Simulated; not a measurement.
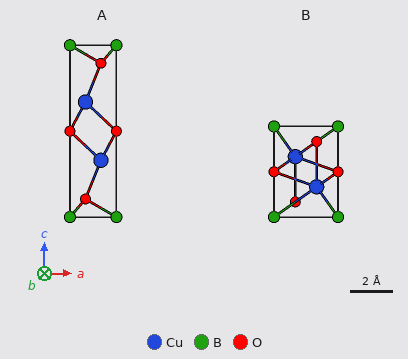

Two geometries of solid Cu₂BO₃ (a generated structure, set up in P-3m1) (coarse preliminary run), drawn at one scale. One is the start of a relaxation, the other its converged end. A ball-and-stick model of the cell of the calculation, seen along the b axis.

Method: DFT PBE, scalar-relativistic, plane waves, PAW. Settings: plane-wave cutoff 420 eV; k-point mesh 6 × 6 × 4; occupations gaussian; smearing width 0.1 eV; collinear spin; cell and atoms relaxed; force threshold 0.04 eV/Å; at most 70 steps.

> Which geometry has the lower energy?

Structure A is the relaxed one. After 29 accepted moves (34 points after the start) the energy has fallen by 1045 meV per atom. Largest force component: 1.2 eV/Å at the start, 0.0094 eV/Å at the end. The pressure goes from 5.29 to −0.07 GPa. The line search rejected the trial step at point 10 of the run. The SCF was repeated 4 times at an unchanged geometry on a basis and grid sized afresh for the cell, which shifted the energy by 136 meV per atom at most. The largest moves relative to the cell, 0.52 Å, are those of O atoms. Largest moves by element: O 0.52 Å, Cu 0.02 Å. B stays in place. Cell: a = b 3.601 → 2.611 Å (−27.5 %), c 4.410 → 8.362 Å (+89.6 %). Volume −0.3 %. Near-neighbour distances that change, for instance: Cu–O 2.205 → 4.721 Å, Cu–O 2.205 → 3.641 Å, Cu–Cu 3.601 → 2.611 Å, Cu–Cu 2.546 → 3.211 Å. New bonds form, among them: B–O (2.21 → 1.74 Å). Bonds break, among them: Cu–O (2.21 → 3.64 Å), Cu–O (2.21 → 4.72 Å). Bond angles that change, for instance: O–Cu–O 109.5° → 65.5°, Cu–O–Cu 109.5° → 65.5°, O–Cu–O 70.5° → 107.9°. The space group stays P-3m1 (No. 164). The program noted that the starting moments weren't kept. The run may lie on a higher electronic state than the lowest, so the end point isn't shown to be the ground-state structure.

Cost: the PBE cell relaxation behind this (6 atoms in its input) took 8.5 min of wall time on one thread of Arm Neoverse N1, with a peak memory of 0.37 GiB. The command was `dft run input.yaml --threads 1 --pin off --max-ram 2560MiB --backend cpu --events-out ev --progress --plain --runs-dir out`. The host was shared with other jobs. The program was a development build.
